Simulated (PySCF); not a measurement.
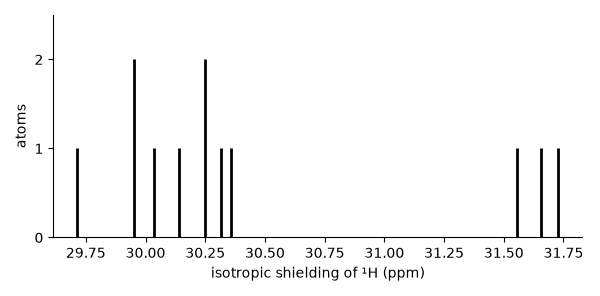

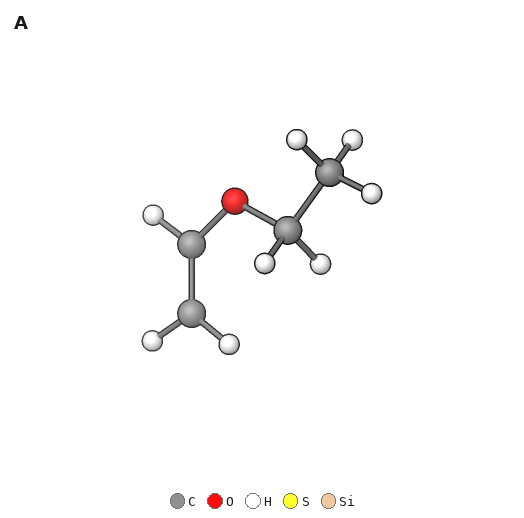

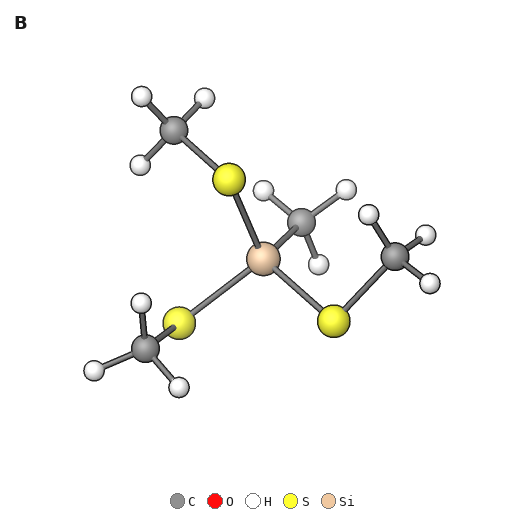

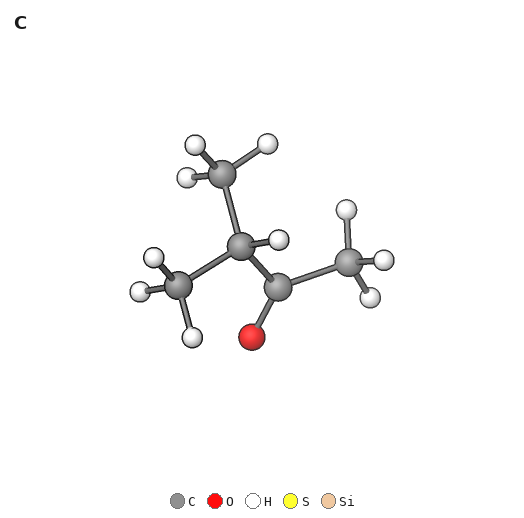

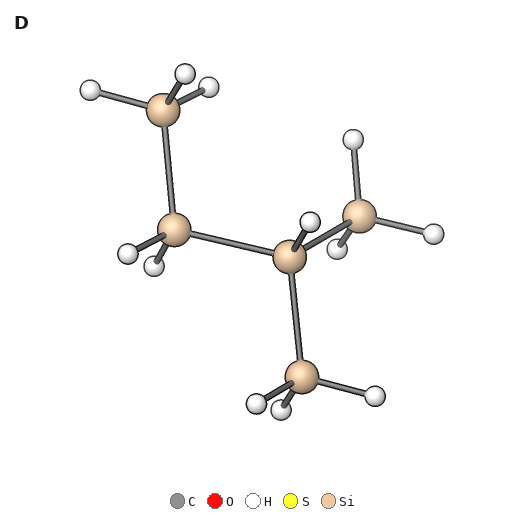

The sticks are computed shieldings of one of the molecules, for one fixed geometry (PBE0-D3(BJ)/def2-SVP) with near-equal lines merged to their mean. Low shielding means a high chemical shift. Method: GIAO PBE0/6-31G* NMR shielding, non-relativistic, gas phase (PySCF 2.14.0).

Which molecule gives this pattern?

B, `CS[Si](C)(SC)SC`. Its 12 H atoms give lines at 29.71, 29.95 (2 atoms), 30.04, 30.14, 30.25 (2 atoms), 30.31, 30.36, 31.55, 31.66, 31.73 ppm.

Run times: 4 timed runs behind this (PBE0/6-31G* NMR shielding; inputs of 13 to 20 atoms) took 6.7 to 29 s of wall time each, on one thread (processor not recorded).
